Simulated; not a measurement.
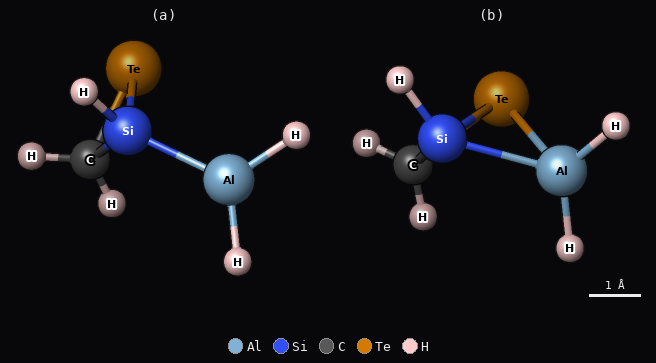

The structure of CH5AlSiTe (coarse preliminary run) before (left) and after (right) a relaxation, at one scale.

A ball-and-stick model, seen at a tilt.

The start comes from a force field.

All numbers below come from RKS PBE-D4/def2-SVP. (force threshold 0.03 eV/Å; at most 200 steps)

Q: Summarise the run.

A: The energy falls by 1.158 eV in 9 accepted moves (10 points after the start). The largest force component goes from 4.3 to 0.028 eV/Å. The line search rejected the trial step at point 9 of the run, counted from 0. The Te atom moves most after the best rigid fit: 1.05 Å. Largest moves by element: Te 1.05 Å, H 0.82 Å, Si 0.49 Å, Al 0.36 Å, C 0.28 Å. Among the contacts that change: Al–Te 3.954 → 2.766 Å, Al–Si 2.292 → 2.465 Å, C–Te 2.091 → 2.245 Å, Si–Te 2.501 → 2.634 Å. Among the angles between lasting bonds that change: Al–Si–Te 111.1° → 65.6°, Al–Si–C 114.7° → 99.2°, Al–Si–H 125.8° → 139.1°. The run took about 40 core-seconds on a shared host.
